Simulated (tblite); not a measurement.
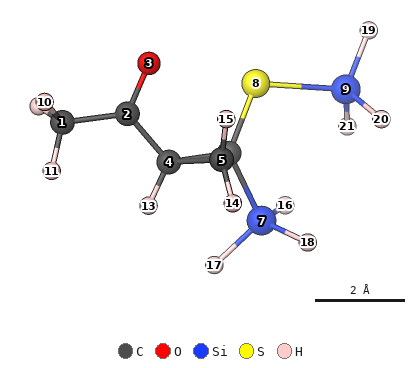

The input geometry (ball-and-stick view, seen at a tilt; atoms are numbered from 1 in the order of the input).

Run report: C$_{5}$H$_{12}$OSSi$_{2}$, geometry relaxation (part 1 of 3)

The run: geometry relaxation of C$_{5}$H$_{12}$OSSi$_{2}$. Method and program: GFN2-xTB geometry optimisation, gas phase (tblite 0.8.0).

It belongs to a series of runs on one base structure; here: H on C replaced by SSiH3.

### What the program printed
```
step      E/eV     max force
  0    -749.98692    3.820
  1    -750.17562    3.825
  2    -750.30350    0.622
  3    -750.34356    0.504
  4    -750.37724    0.429
  5    -750.39719    0.325
  6    -750.42634    0.356
  7    -750.43990    0.241
  8    -750.45039    0.199
  9    -750.46118    0.310
 10    -750.47414    0.311
 11    -750.48488    0.219
 12    -750.49198    0.186
 13    -750.49718    0.184
 14    -750.50272    0.182
 15    -750.50848    0.179
 16    -750.51328    0.186
 17    -750.51700    0.136
 18    -750.52063    0.163
 19    -750.52461    0.156
 20    -750.52848    0.130
 21    -750.53193    0.125
 22    -750.53542    0.145
 23    -750.53985    0.172
 24    -750.54543    0.186
 25    -750.55122    0.163
 26    -750.55663    0.162
 27    -750.56226    0.168
 28    -750.56877    0.209
 29    -750.57635    0.247
 30    -750.58453    0.290
 31    -750.59208    0.271
 32    -750.59795    0.199
 33    -750.60274    0.171
 34    -750.60730    0.215
 35    -750.61225    0.229
 36    -750.61848    0.212
 37    -750.62545    0.199
 38    -750.63118    0.191
 39    -750.63544    0.173
 40    -750.63962    0.219
 41    -750.64501    0.254
 42    -750.65304    0.278
 43    -750.66559    0.268
 44    -750.67969    0.291
 45    -750.68562    0.297
 46    -750.69142    0.226
 47    -750.69431    0.115
 48    -750.69674    0.112
 49    -750.69920    0.164
 50    -750.70253    0.175
 51    -750.70554    0.146
 52    -750.70788    0.103
 53    -750.70964    0.097
 54    -750.71131    0.102
 55    -750.71296    0.099
 56    -750.71464    0.088
 57    -750.71634    0.093
 58    -750.71826    0.114
 59    -750.72051    0.113
 60    -750.72278    0.095
 61    -750.72457    0.098
 62    -750.72597    0.090
 63    -750.72719    0.109
 64    -750.72873    0.096
 65    -750.72998    0.100
 66    -750.73120    0.098
 67    -750.73230    0.070
 68    -750.73364    0.119
 69    -750.73518    0.111
 70    -750.73666    0.106
 71    -750.73779    0.076
 72    -750.73886    0.079
 73    -750.74041    0.145
 74    -750.74311    0.223
 75    -750.74671    0.192
 76    -750.75004    0.242
 77    -750.75307    0.134
 78    -750.75522    0.109
 79    -750.75631    0.136
 80    -750.75892    0.127
 81    -750.76114    0.111
 82    -750.76399    0.110
 83    -750.76614    0.127
 84    -750.76840    0.259
 85    -750.77016    0.107
 86    -750.77234    0.081
 87    -750.77385    0.084
 88    -750.77616    0.099
 89    -750.77784    0.107
 90    -750.77895    0.072
 91    -750.77987    0.068
 92    -750.78094    0.074
 93    -750.78224    0.109
 94    -750.78358    0.105
 95    -750.78479    0.105
 96    -750.78576    0.085
 97    -750.78631    0.051
 98    -750.78672    0.044
 99    -750.78716    0.055
100    -750.78764    0.056
101    -750.78809    0.053
102    -750.78848    0.055
103    -750.78886    0.057
104    -750.78925    0.057
105    -750.78961    0.053
106    -750.78993    0.054
107    -750.79021    0.037
108    -750.79045    0.027
109    -750.79063    0.021
110    -750.79076    0.025
111    -750.79088    0.026
112    -750.79100    0.022
113    -750.79113    0.024
114    -750.79127    0.033
115    -750.79142    0.035
116    -750.79156    0.030
117    -750.79170    0.028
118    -750.79184    0.026
119    -750.79199    0.027
120    -750.79216    0.045
121    -750.79235    0.051
122    -750.79259    0.041
123    -750.79299    0.029
124    -750.79320    0.031
125    -750.79357    0.032
126    -750.79384    0.031
127    -750.79404    0.034
128    -750.79418    0.032
129    -750.79436    0.030
130    -750.79457    0.039
131    -750.79483    0.061
132    -750.79517    0.064
133    -750.79566    0.065
134    -750.79617    0.038
135    -750.79649    0.037
136    -750.79664    0.025
137    -750.79674    0.025
138    -750.79687    0.036
139    -750.79702    0.030
140    -750.79717    0.028
141    -750.79728    0.019
142    -750.79736    0.017
143    -750.79743    0.019
144    -750.79749    0.016
145    -750.79754    0.013
146    -750.79759    0.015
147    -750.79766    0.020
148    -750.79774    0.020
149    -750.79780    0.014
150    -750.79784    0.011
151    -750.79787    0.015
152    -750.79791    0.018
153    -750.79794    0.015
154    -750.79798    0.011
155    -750.79801    0.013
156    -750.79804    0.016
157    -750.79808    0.019
158    -750.79813    0.017
159    -750.79819    0.024
160    -750.79825    0.027
161    -750.79835    0.028
162    -750.79851    0.037
163    -750.79874    0.042
164    -750.79904    0.039
165    -750.79937    0.049
166    -750.79951    0.064
167    -750.79997    0.036
168    -750.80025    0.038
169    -750.80078    0.050
170    -750.80116    0.044
171    -750.80175    0.044
172    -750.80250    0.043
173    -750.80292    0.079
174    -750.80303    0.075
175    -750.80362    0.068
176    -750.80400    0.065
177    -750.80450    0.060
178    -750.80492    0.053
179    -750.80535    0.058
180    -750.80569    0.057
181    -750.80605    0.050
182    -750.80649    0.041
183    -750.80713    0.054
184    -750.80755    0.049
185    -750.80835    0.059
186    -750.80893    0.119
187    -750.81044    0.134
188    -750.81206    0.101
189    -750.81418    0.108
190    -750.81396    0.275
191    -750.81247    0.271
192    -750.81997    0.113
193    -750.82139    0.213
194    -750.82413    0.144
195    -750.82961    0.108
196    -750.82944    0.311
197    -750.83381    0.271
198    -750.83643    0.366
199    -750.84116    0.195
200    -750.84385    0.166
201    -750.84662    0.228
202    -750.84870    0.091
203    -750.84968    0.121
204    -750.85072    0.081
205    -750.85186    0.070
206    -750.85222    0.064
207    -750.85255    0.055
208    -750.85304    0.043
209    -750.85355    0.055
210    -750.85441    0.096
211    -750.85512    0.048
212    -750.85574    0.048
213    -750.85617    0.042
214    -750.85652    0.038
215    -750.85671    0.032
216    -750.85690    0.031
217    -750.85713    0.034
218    -750.85740    0.040
219    -750.85768    0.037
220    -750.85791    0.030
221    -750.85814    0.033
222    -750.85847    0.050
223    -750.85897    0.080
224    -750.85970    0.103
225    -750.86063    0.087
226    -750.86149    0.050
227    -750.86208    0.045
228    -750.86246    0.039
229    -750.86271    0.039
230    -750.86299    0.041
231    -750.86323    0.028
232    -750.86341    0.027
233    -750.86352    0.024
234    -750.86360    0.020
235    -750.86368    0.016
236    -750.86374    0.017
237    -750.86378    0.012
238    -750.86381    0.011
239    -750.86384    0.013
240    -750.86387    0.014
241    -750.86391    0.015
242    -750.86397    0.016
243    -750.86404    0.020
244    -750.86412    0.023
245    -750.86422    0.021
246    -750.86433    0.022
247    -750.86444    0.021
248    -750.86457    0.029
249    -750.86472    0.031
250    -750.86488    0.034
251    -750.86500    0.050
252    -750.86517    0.032
253    -750.86537    0.033
254    -750.86562    0.030
255    -750.86577    0.026
256    -750.86591    0.019
257    -750.86598    0.016
258    -750.86605    0.019
259    -750.86612    0.020
260    -750.86618    0.023
261    -750.86622    0.021
262    -750.86625    0.021
263    -750.86630    0.020
264    -750.86635    0.022
265    -750.86642    0.021
266    -750.86650    0.020
267    -750.86656    0.015
268    -750.86664    0.017
269    -750.86672    0.020
270    -750.86681    0.020
271    -750.86690    0.023
272    -750.86698    0.016
273    -750.86704    0.024
274    -750.86709    0.016
275    -750.86713    0.016
276    -750.86717    0.014
277    -750.86721    0.011
278    -750.86723    0.012
279    -750.86725    0.010
280    -750.86726    0.006
```

### Trajectory as extended XYZ (Å, eV, eV/Å), 23 of the 281 frames kept, from step=0 to step=280
```
21
Properties=species:S:1:pos:R:3:forces:R:3 step=0 energy=-749.98692
C    -3.4336    0.6584    0.7156   -1.4270  -0.5240  -1.4080
C    -2.0136    0.2251    0.8626    1.7130  -0.0810   3.4130
O    -1.5465    0.0013    2.0077   -1.2960   0.4950  -2.2620
C    -1.1069    0.0387   -0.2867   -1.4670  -0.7730  -0.0290
C    -0.3377   -1.2919   -0.1376   -0.0470   0.3840  -0.6760
C     0.3668    0.0362   -0.1844    1.1360  -0.5630  -0.3920
Si    1.2376    0.3498   -1.8241    0.2860   0.2100  -0.5040
S     1.2676    0.5740    1.2898   -0.2420   0.2740   0.6730
Si    3.4005    0.4230    1.0231    0.1700  -0.2260  -0.5600
H    -4.1208   -0.0175    1.3052    0.8750   0.9340  -0.2770
H    -3.7723    0.5402   -0.3584    0.4100   0.2150   0.9610
H    -3.5908    1.7215    0.9816    0.2020  -0.7360   0.1160
H    -1.5511    0.2355   -1.2761    0.2360   0.0050   0.5050
H    -0.3237   -1.8868   -1.0742    0.0800   0.0690   1.0360
H    -0.3913   -1.7840    0.8467   -0.1020   0.1870  -0.8330
H     2.2393    1.4127   -1.6590   -0.2690  -0.1280  -0.1840
H     0.1938    0.6905   -2.8066    0.1730   0.0400   0.0520
H     1.8555   -0.9205   -2.2299    0.0430   0.1110   0.0220
H     4.0747    0.6291    2.3058   -0.3550  -0.0020  -0.1360
H     3.7299   -0.9081    0.4637   -0.1180   0.2940   0.1580
H     3.8137    1.4446    0.0345   -0.0020  -0.1830   0.3250
21
Properties=species:S:1:pos:R:3:forces:R:3 step=13 energy=-750.49718
C    -3.3980    0.6527    0.6740    0.0250  -0.0210  -0.0630
C    -1.9715    0.2437    0.9738    0.0870  -0.0930   0.0030
O    -1.6056    0.0754    2.1101    0.1390  -0.0030   0.0700
C    -1.1177   -0.0318   -0.2157    0.0460   0.1050  -0.0280
C    -0.3203   -1.3112   -0.1526    0.0020   0.0020  -0.0320
C     0.4124   -0.0165   -0.2189   -0.0510   0.1500   0.0350
Si    1.2520    0.3696   -1.8865   -0.0560   0.0060   0.0620
S     1.2146    0.5803    1.3044    0.0150   0.0240  -0.0120
Si    3.3251    0.3988    0.9817   -0.0020  -0.0080   0.0210
H    -4.0570    0.0365    1.2858    0.0050   0.1470  -0.0030
H    -3.6643    0.5370   -0.3718    0.0340   0.0090  -0.0230
H    -3.5254    1.6940    0.9639   -0.0510  -0.0220   0.0290
H    -1.5826    0.2626   -1.1483    0.0140  -0.1610  -0.0880
H    -0.2946   -1.9581   -1.0167   -0.0740  -0.0720  -0.0240
H    -0.3702   -1.8207    0.7994    0.0690  -0.0280   0.0130
H     2.1994    1.4708   -1.7805   -0.0360   0.0370   0.0210
H     0.2256    0.7244   -2.8643   -0.0760  -0.0290  -0.0200
H     1.9233   -0.8710   -2.2799    0.0340   0.0110  -0.0300
H     3.8746    0.6181    2.3053   -0.0350  -0.0320   0.0950
H     3.6525   -0.9219    0.4553   -0.0570   0.0060  -0.0140
H     3.8188    1.4390    0.0811   -0.0300  -0.0280  -0.0130
21
Properties=species:S:1:pos:R:3:forces:R:3 step=25 energy=-750.55122
C    -3.3275    0.6877    0.6789   -0.0650   0.0020  -0.0370
C    -1.9162    0.2366    0.9826   -0.0750   0.1340  -0.0430
O    -1.5213    0.1188    2.1156    0.0910  -0.0810  -0.0120
C    -1.1104   -0.0919   -0.2218    0.0000   0.0040   0.0220
C    -0.2700   -1.3349   -0.1462    0.1560  -0.0390   0.0130
C     0.4135   -0.0135   -0.2574   -0.0780   0.0880  -0.0050
Si    1.2166    0.4168   -1.9296   -0.0590   0.0000   0.0740
S     1.1576    0.6446    1.2688   -0.0700   0.0310  -0.0540
Si    3.2544    0.3752    1.0278    0.1030  -0.0310  -0.0340
H    -4.0200    0.1149    1.2938    0.0160   0.0590   0.0100
H    -3.5654    0.5448   -0.3698   -0.1140   0.0690  -0.0080
H    -3.4404    1.7394    0.9431    0.0390  -0.0750  -0.0220
H    -1.6056    0.0910   -1.1679   -0.0280   0.0440   0.0350
H    -0.2946   -1.9885   -1.0041    0.1070  -0.1210  -0.0180
H    -0.2376   -1.8278    0.8130   -0.0220  -0.0690   0.0520
H     2.0835    1.5873   -1.7941   -0.1190  -0.0600  -0.0450
H     0.1257    0.6638   -2.8823    0.0950  -0.0020   0.0290
H     1.9746   -0.7782   -2.3228   -0.0030   0.0890  -0.0180
H     3.7442    0.5354    2.3834    0.0250  -0.0090   0.0310
H     3.5316   -0.9370    0.4607   -0.0290  -0.0790   0.0200
H     3.7985    1.3875    0.1280    0.0300   0.0450   0.0090
21
Properties=species:S:1:pos:R:3:forces:R:3 step=38 energy=-750.63118
C    -3.2475    0.7813    0.6766    0.0620  -0.0120  -0.0030
C    -1.8841    0.1793    0.9451    0.0840  -0.1090   0.0090
O    -1.4513    0.0923    2.0698   -0.0670  -0.1190  -0.0530
C    -1.1095   -0.2783   -0.2456   -0.0140  -0.0630   0.0070
C    -0.1047   -1.3998   -0.0962   -0.0550   0.1110   0.0120
C     0.3939   -0.0123   -0.3159   -0.0520   0.0540  -0.0080
Si    1.0930    0.5128   -2.0029    0.0320   0.0020  -0.0090
S     1.0976    0.8624    1.1158   -0.0030   0.0350   0.0020
Si    3.1597    0.2945    1.0884   -0.1090   0.0180   0.0290
H    -3.9730    0.3440    1.3594    0.0240  -0.0620  -0.0050
H    -3.5756    0.6462   -0.3474    0.0040  -0.0050  -0.0510
H    -3.2066    1.8431    0.9104    0.0570   0.0450  -0.0560
H    -1.6381   -0.2261   -1.1920   -0.0180   0.0450   0.0840
H    -0.0012   -2.1093   -0.9121   -0.1020   0.0640   0.1480
H    -0.0271   -1.8309    0.8960    0.0670   0.0900  -0.0920
H     1.7021    1.8320   -1.8664   -0.0240  -0.0140  -0.0070
H    -0.0082    0.5581   -2.9715    0.0450  -0.0380   0.0330
H     2.0897   -0.4875   -2.4053   -0.0480   0.0320   0.0240
H     3.5604    0.3448    2.4828    0.0200   0.0130   0.0250
H     3.2500   -1.0482    0.5362    0.0200  -0.0430  -0.0430
H     3.8715    1.2734    0.2745    0.0790  -0.0430  -0.0480
21
Properties=species:S:1:pos:R:3:forces:R:3 step=51 energy=-750.70554
C    -3.1420    0.8250    0.6648   -0.0460   0.0400   0.0380
C    -1.8788    0.0529    0.9653   -0.1130  -0.0230   0.0450
O    -1.5429   -0.2069    2.0945    0.0570  -0.0180   0.0410
C    -1.0941   -0.3628   -0.2260   -0.0020   0.0330   0.0390
C     0.0154   -1.3543   -0.0382    0.1260   0.0610  -0.0420
C     0.3649    0.0548   -0.3790   -0.0290   0.0450  -0.0100
Si    0.9995    0.6096   -2.0769    0.0080  -0.0280  -0.0370
S     1.0810    1.0598    0.9631   -0.0250  -0.0030   0.0220
Si    3.0484    0.2235    1.1225    0.0520  -0.0180  -0.0090
H    -3.9222    0.5406    1.3688    0.0340  -0.0100  -0.0190
H    -3.4865    0.6819   -0.3551    0.0090  -0.0040   0.0190
H    -2.9347    1.8822    0.8240    0.0350   0.0200  -0.0340
H    -1.6721   -0.4096   -1.1417    0.0770   0.0310  -0.0290
H     0.1459   -2.1331   -0.7743    0.0280  -0.0150  -0.0440
H     0.2015   -1.6569    0.9842   -0.0610  -0.0620  -0.0100
H     1.3795    2.0146   -1.9767   -0.0260  -0.0160  -0.0230
H    -0.0614    0.4250   -3.0676   -0.0220  -0.0320   0.0030
H     2.1526   -0.2298   -2.4099    0.0110  -0.0030   0.0100
H     3.3572    0.2391    2.5441   -0.0200   0.0050  -0.0300
H     2.9891   -1.1220    0.5609   -0.0150   0.0190   0.0440
H     3.9908    1.0380    0.3526   -0.0760  -0.0210   0.0250
21
Properties=species:S:1:pos:R:3:forces:R:3 step=64 energy=-750.72873
C    -3.0822    0.8460    0.6771    0.0270  -0.0050   0.0080
C    -1.8645    0.0051    0.9793    0.0370   0.0130  -0.0600
O    -1.5475   -0.3132    2.0988   -0.0320  -0.0050   0.0080
C    -1.0686   -0.3723   -0.2215   -0.0050  -0.0250  -0.0280
C     0.0812   -1.3240   -0.0586   -0.0590  -0.0270  -0.0180
C     0.3694    0.1019   -0.3782   -0.0410   0.0300   0.0030
Si    0.9526    0.6189   -2.1055   -0.0240   0.0360  -0.0120
S     1.0567    1.1266    0.9553    0.0700  -0.0650   0.0010
Si    2.9786    0.1940    1.1621   -0.0150   0.0070   0.0240
H    -3.8630    0.6482    1.4059   -0.0130  -0.0050   0.0160
H    -3.4500    0.6789   -0.3323   -0.0120   0.0060   0.0700
H    -2.7907    1.8911    0.7752    0.0130   0.0080  -0.0210
H    -1.6366   -0.4106   -1.1432   -0.0240  -0.0080   0.0040
H     0.2489   -2.0734   -0.8190   -0.0160  -0.0220  -0.0030
H     0.2574   -1.6598    0.9557    0.0050   0.0050  -0.0310
H     1.2031    2.0533   -2.0841   -0.0070   0.0320  -0.0170
H    -0.0995    0.2849   -3.0696    0.0220  -0.0240   0.0180
H     2.1690   -0.1367   -2.3984    0.0510  -0.0230  -0.0070
H     3.2664    0.2093    2.5848    0.0110   0.0310   0.0290
H     2.8714   -1.1626    0.6353   -0.0040   0.0420   0.0190
H     3.9389    0.9660    0.3804    0.0170   0.0010  -0.0030
```

Cost: the GFN2-xTB geometry optimisation behind this (21 atoms in its input) took 6 s of wall time on one thread of Intel Xeon at 2.7 GHz, with a peak memory of 0.18 GiB. The host was shared with other jobs.
